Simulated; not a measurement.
## Electronic structure of Cl3H2NOSi (SMILES NO[Si](Cl)(Cl)Cl) in real space

Input

```
crystal:
  periodic: [false, false, false]
  atoms:
    - symbol: Cl
      position_ang: [-0.627815, 2.679394, -1.978981]
    - symbol: Cl
      position_ang: [1.109630, 1.007004, 0.335034]
    - symbol: Cl
      position_ang: [-1.636891, 2.681259, 1.207380]
    - symbol: "N"
      position_ang: [-1.827500, -0.573865, 0.486886]
    - symbol: O
      position_ang: [-1.689869, 0.266726, -0.691396]
    - symbol: Si
      position_ang: [-0.758377, 1.574543, -0.269024]
    - symbol: H
      position_ang: [-1.500532, -1.486676, 0.157105]
    - symbol: H
      position_ang: [-2.842611, -0.669161, 0.583616]
basis:
  gaussian:
    orbitals: def2-SVPD
output: {forces: true, orbitals: {seedname: orbitals}}
hamiltonian:
  xc: {name: PBE0}
```

Command:

```sh
dft run input.yaml --threads 2 --pin off --max-ram 4350MiB --events-out events.jsonl --progress --plain --runs-dir runs
```

Geometry: r2SCAN-D4/def2-SVP.

The calculation used isolated molecule in a Gaussian basis; Kohn-Sham density functional theory, functional PBE0.

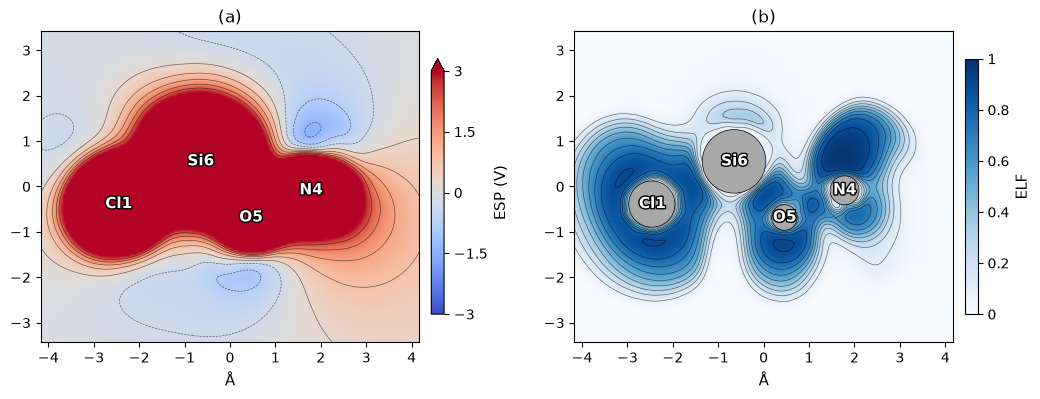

Figure 1. (a) electrostatic potential; (b) electron localisation function on the plane of atoms Cl1, Si6 and O5. Grey discs cover the atomic cores in the ELF map.

Question: Describe what can be read from this map.

Answer:
- The section cuts through Cl, N, O and Si sites.
- N–O (1.45 Å): the ELF peaks at about 0.85 between the atoms; a shared electron pair.
- Si–O (1.66 Å): the ELF peaks at about 0.90 between the atoms; a polar covalent bond.
- Si–Cl (2.04 Å): the ELF peaks at about 0.90 between the atoms, as expected for a polar covalent bond.
- The ELF also peaks beside O5, Cl1 and N4, away from the bonds: lone-pair regions.
- In this plane, outside the dense part of the molecule, the potential is most negative (−1.5 V) near N4.

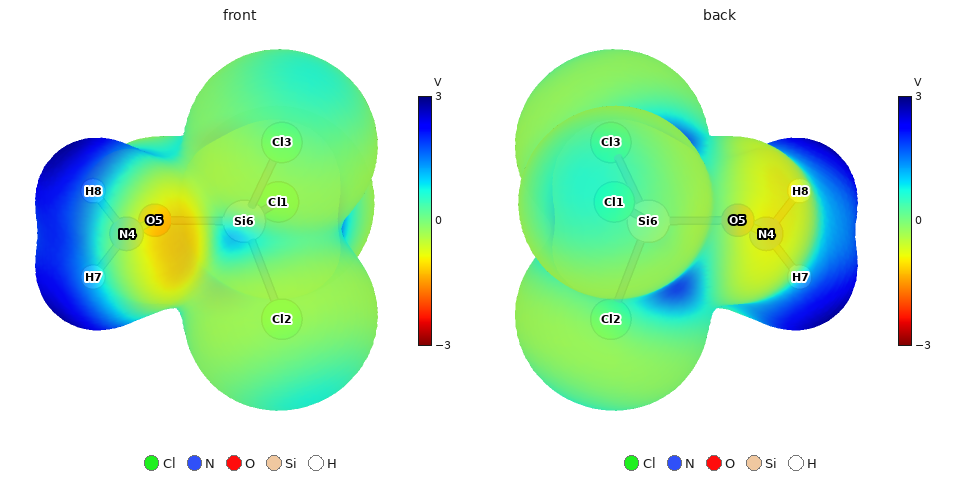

Figure 2. The electrostatic potential painted on the density surface at 0.004 e/bohr³, seen from the front and from behind; the colour scale runs from red (negative) to blue (positive).

Question: Where is the surface potential most negative and most positive?

Answer: The most negative region (about −1.2 V) lies over N4, the most positive (about +2.8 V) over H7 and H8. Cl1 shows a σ-hole: about +0.7 V at the tip opposite its bond, against about −0.3 V on its flanks. Cl2 shows a σ-hole: about +0.7 V at the tip opposite its bond, against about −0.2 V on its flanks. Cl3 shows a σ-hole: about +0.7 V at the tip opposite its bond, against about −0.2 V on its flanks. N4 is a likely acceptor of a hydrogen bond.

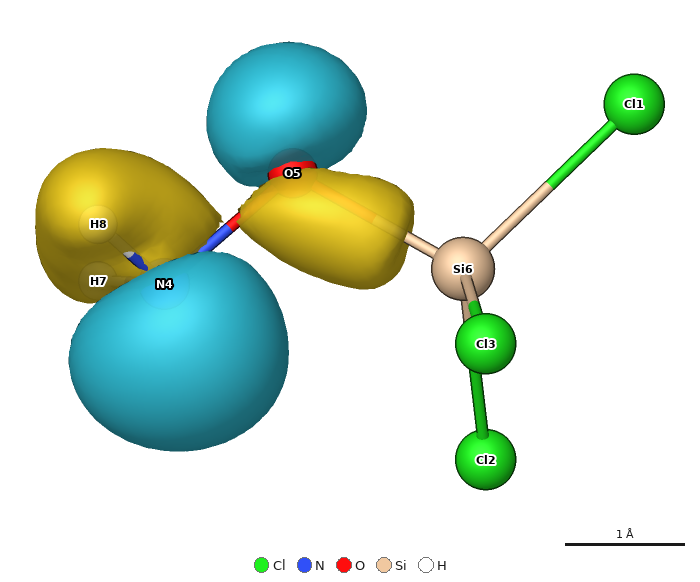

Figure 3. One frontier orbital at ±0.15 Å⁻³ᐟ² (yellow and cyan are the two phases), seen from one side.

Question: Which orbital is it: HOMO or LUMO?

Answer: The HOMO, at −8.39 eV. Its weight (Hirshfeld) is mainly on N4 (about 60 %) and O5 (about 25 %).

Timing: the run behind this (8 atoms in its input) took 3.9 s on 2 threads of Intel Xeon 6975P-C (Granite Rapids). The host was shared, so the time is rough. The program was a development build.
